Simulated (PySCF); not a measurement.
**C₄H₁₀BCl₂NSi: density, localisation and related maps**

```yaml
atoms:
  - { symbol: Si, position_ang: [0.3379, 0.4192, -1.8345] }
  - { symbol: N, position_ang: [-0.8484, -0.6907, -1.2365] }
  - { symbol: C, position_ang: [-0.9268, -1.2189, 0.1056] }
  - { symbol: C, position_ang: [-2.4310, -1.2087, 0.4112] }
  - { symbol: C, position_ang: [-3.1162, -1.3518, -0.9666] }
  - { symbol: B, position_ang: [-4.0984, -0.2102, -1.3695] }
  - { symbol: Cl, position_ang: [-3.7382, 1.4680, -0.9944] }
  - { symbol: Cl, position_ang: [-5.5382, -0.5413, -2.3187] }
  - { symbol: C, position_ang: [-1.9252, -1.2693, -1.9888] }
  - { symbol: H, position_ang: [-0.2826, 1.1761, -2.9638] }
  - { symbol: H, position_ang: [0.7285, 1.3314, -0.7165] }
  - { symbol: H, position_ang: [1.5977, -0.2120, -2.3530] }
  - { symbol: H, position_ang: [-0.5299, -2.2537, 0.1624] }
  - { symbol: H, position_ang: [-0.3417, -0.6063, 0.8094] }
  - { symbol: H, position_ang: [-2.7252, -2.0136, 1.1002] }
  - { symbol: H, position_ang: [-2.7012, -0.2529, 0.8831] }
  - { symbol: H, position_ang: [-3.6160, -2.3253, -1.0740] }
  - { symbol: H, position_ang: [-1.6978, -2.2939, -2.3459] }
  - { symbol: H, position_ang: [-2.1453, -0.6667, -2.8872] }
```

Geometry: PBE0-D3(BJ)/def2-SVP.

These are results of PySCF 2.14.0, wB97X-D/def2-SVPD, SCF density, gas phase, not measurements.

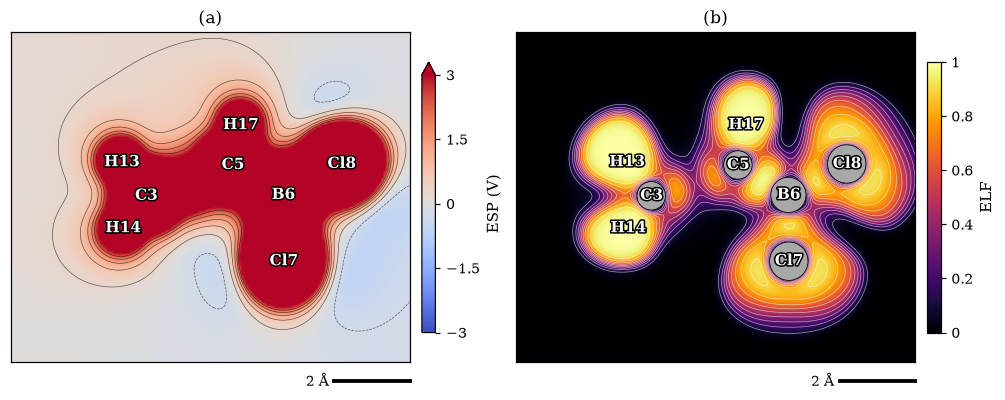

Figure 1. (a) molecular electrostatic potential; (b) electron localisation function on the plane of atoms C5, B6 and Cl7. Grey discs cover the atomic cores in the ELF map.

> What do the fields say about this system?

The section cuts through C, B, Cl and H sites. C–B (1.56 Å): the ELF peaks at about 1 between the atoms, as expected for a shared electron pair. B–Cl (1.76 Å): the ELF peaks at about 0.90 between the atoms (a shared but strongly polarised pair). C–H (1.10 Å): the ELF climbs to about 1 towards the hydrogen, as it does in any bond to H (an ordinary covalent bond to hydrogen). The ELF also peaks beside Cl7 and Cl8, away from the bonds: lone-pair regions. In this plane, outside the dense part of the molecule, the potential is most negative (−0.6 V) near Cl7.

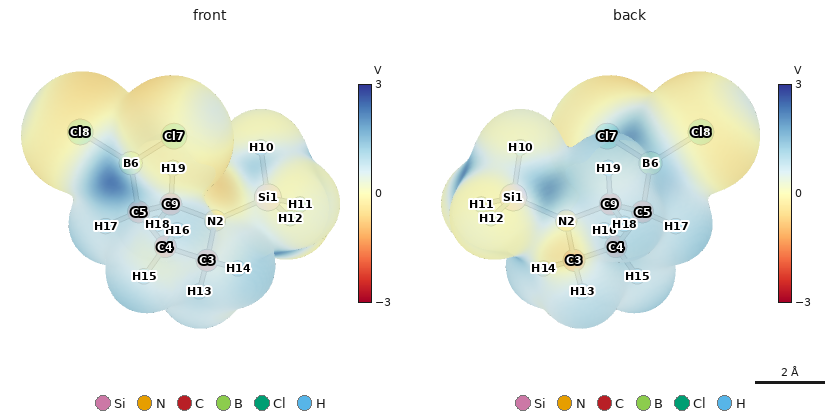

Figure 2. The molecular electrostatic potential painted on the density surface at 0.004 e/bohr³, seen from the front and from behind; the colour scale runs from red (negative) to blue (positive).

> Where is the surface potential most negative and most positive?

The most negative region (about −0.5 V, or −12 kcal/mol for a unit charge) lies over N2, Cl7 and Cl8, the most positive (about +2.0 V, or +46 kcal/mol for a unit charge) over Si1 and B6. Cl7 shows a σ-hole: about +0.5 V, or +12 kcal/mol for a unit charge at the tip opposite its bond, against about −0.2 V on its flanks. Cl8 shows a σ-hole: about +0.5 V, or +12 kcal/mol for a unit charge at the tip opposite its bond, against about −0.2 V on its flanks.

Timing: the TDDFT wB97X-D/def2-SVPD run behind this (19 atoms in its input) took 3.2 min (wall time) on one thread of Arm Neoverse V2, with a peak memory of 1.4 GiB. The host was shared with other jobs, which can slow a run.
